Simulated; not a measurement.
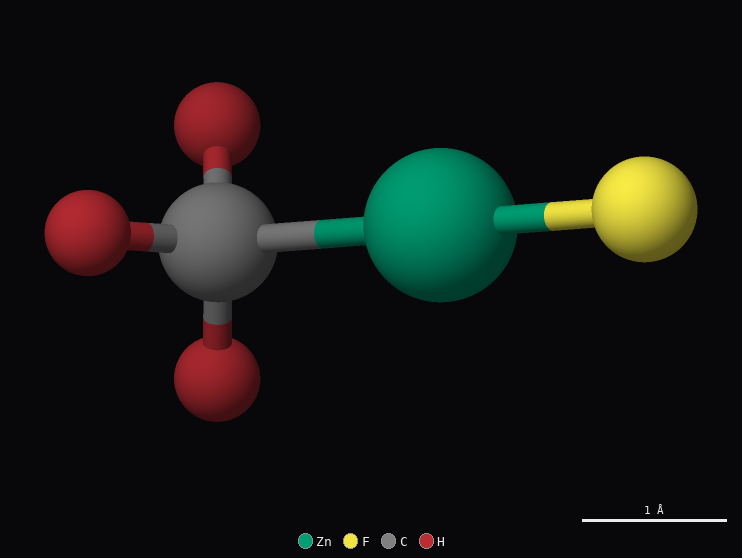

The geometry was computed by an optimisation with PBE0-D4/def2-TZVP.

Describe the molecule.

Formula CH₃FZn. Coordination: 1 Zn linear; 1 C tetrahedral.

Cost: the PBE0-D4/def2-TZVP relaxation behind this (6 atoms in its input) took 12 s of wall time on 4 threads of Intel Xeon at 2.5 GHz. The host was shared with other jobs. The program was a development build.
